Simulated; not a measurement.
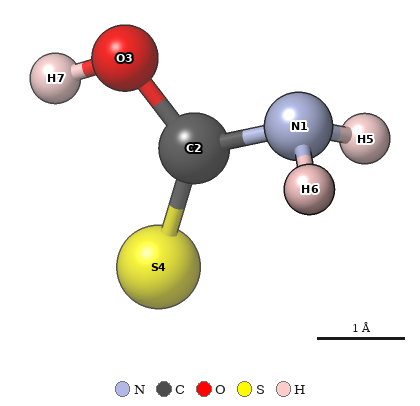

Fig. 1: The structure (ball-and-stick view, seen at a tilt; atoms are numbered from 1 in the order of the input).

**Phonon calculation of CH3NOS**

System: CH3NOS.
Method: RKS PBE0-D4/def2-SVP.

It belongs to a series of runs on one base structure; here: vibrations at the highest image of the band. Figures and captions count atoms from 1; the log counts them from 0 in places.

**Output**
```
Engine: dft, aarch64-unknown-linux-gnu
Functional definition: PBE0
  parameter a = 0.25
  parameter kappa = 0.804
  parameter beta = 0.06672455060314922
  exchange = (1 - a)*pbe_x(kappa = kappa, mu = beta*pi^2/3) + a*exact_x
  correlation = pbe_c(beta = beta)
808 factors; integrals over basis functions are off by at most 3.2e-4 eV
mean field evaluation 1: about -15437.6405 eV, gradient 4.9e1 eV
mean field evaluation 2: about -15432.7305 eV, gradient 6.9e1 eV
mean field evaluation 4: about -15442.1274 eV, gradient 3.5e0 eV
mean field evaluation 8: about -15442.1873 eV, gradient 5.0e-2 eV
mean field -15442.18729676 eV, -567.4899160655 hartree, gradient 7.1e-5 eV, S^2 0.000000; 0 other end points of the search recorded, 0 dependent functions left out
the calculation of the forces begins
reference -15442.18731345 eV, -567.4899166788 hartree; 20, 20 occupied and 55, 55 virtual orbitals, 808 factors
these checks for a lower state are left out or cut short: stability, starts, cluster_reference, orbital_swaps, neighbouring_geometries, increment
808 factors; integrals over basis functions are off by at most 3.3e-4 eV
mean field evaluation 16: about -15442.1545 eV, gradient 2.0e-1 eV
mean field -15442.18713106 eV, -567.4899099762 hartree, gradient 1.6e-6 eV, S^2 0.000000; 0 other end points of the search recorded, 0 dependent functions left out
[... from here on the field's lines of each further geometry are left out, up to the last ...]
the calculation of the forces begins
reference -15442.18730530 eV, -567.4899163794 hartree; 20, 20 occupied and 55, 55 virtual orbitals, 808 factors
these checks for a lower state are left out or cut short: stability, starts, cluster_reference, orbital_swaps, neighbouring_geometries, increment
808 factors; integrals over basis functions are off by at most 3.2e-4 eV
mean field -15442.18728354 eV, -567.4899155795 hartree, gradient 1.4e-6 eV, S^2 0.000000; 0 other end points of the search recorded, 0 dependent functions left out
the calculation of the forces begins
reference -15442.18730023 eV, -567.4899161929 hartree; 20, 20 occupied and 55, 55 virtual orbitals, 808 factors
WARN: phonons: modes at or below zero, which the zero-point energy, F, S and C_V leave out: 1, the lowest at -474.43 cm⁻¹. A minimum has none, and a first-order saddle one
Total energy: -15442.29333829 eV, -567.4938130198 hartree
Atom 0 at    -0.233651     1.090160    -0.083261 Å, force    -0.002447    -0.000923    -0.002220 eV/Å
Atom 1 at     0.067621    -0.286284     0.010860 Å, force     0.002710     0.000941     0.001406 eV/Å
Atom 2 at     1.055418    -0.487629     0.865816 Å, force    -0.000745    -0.002200    -0.000216 eV/Å
Atom 3 at    -0.664505    -1.513193    -0.797374 Å, force    -0.000134    -0.000175     0.000021 eV/Å
Atom 4 at    -1.222758     1.211377     0.135400 Å, force     0.000272     0.001264     0.000346 eV/Å
Atom 5 at    -0.154922     1.363177    -1.063109 Å, force    -0.000090     0.000841     0.000394 eV/Å
Atom 6 at     1.213996    -1.445508     0.885868 Å, force     0.000435     0.000251     0.000268 eV/Å
Dipole moment:     0.006585     0.124433     0.021821 e Å
Vibrations: -474.43 421.00 505.57 578.02 737.19 813.08 870.66 1146.76 1183.96 1402.60 1427.69 1607.75 3540.39 3606.27 3780.77 cm⁻¹, zero-point energy 1.340376 eV
```

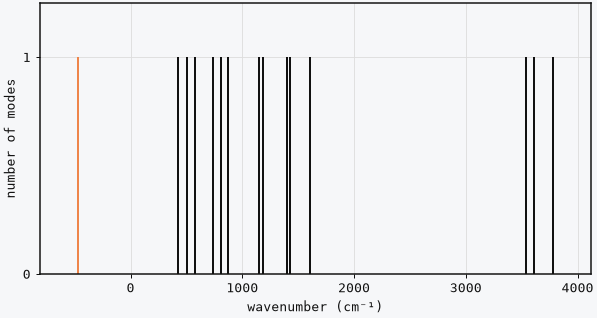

Fig. 2: Harmonic vibrational wavenumbers from the force constants; neighbouring modes closer than 19 cm⁻¹ are counted in one stick, and imaginary ones are drawn at negative wavenumbers. 15 modes from 474i to 3781 cm⁻¹, 1 imaginary beyond 8i (474i cm⁻¹): a first-order saddle point, if the geometry is stationary.

The run was set up as follows.

**Input**
```yaml
crystal:
  periodic: [false, false, false]
  atoms:
    - { symbol: "N", position_ang: [-0.233651, 1.09016, -0.083261] }
    - { symbol: C, position_ang: [0.067621, -0.286284, 0.01086] }
    - { symbol: O, position_ang: [1.055418, -0.487629, 0.865816] }
    - { symbol: S, position_ang: [-0.664505, -1.513193, -0.797374] }
    - { symbol: H, position_ang: [-1.222758, 1.211377, 0.1354] }
    - { symbol: H, position_ang: [-0.154922, 1.363177, -1.063109] }
    - { symbol: H, position_ang: [1.213996, -1.445508, 0.885868] }
basis:
  gaussian: { orbitals: def2-SVP }
hamiltonian:
  xc: pbe0
  dispersion: d4
phonons: {}
```

Command:
```bash
dft run input.yaml --threads 1 --pin off --max-ram 2048MiB --backend cpu --events-out ev --progress --plain --runs-dir out
```

**Summary**

```csv
quantity,value
outcome,converged
total energy,−15442.2933 eV
mean-field energy,−15442.1873 eV
largest force (length of the vector),0.003 eV/Å
hardware,"1 thread of Arm Neoverse V1, 24 GiB of memory available, shared host"
wall time,66 s
peak memory,0.14 GiB
```
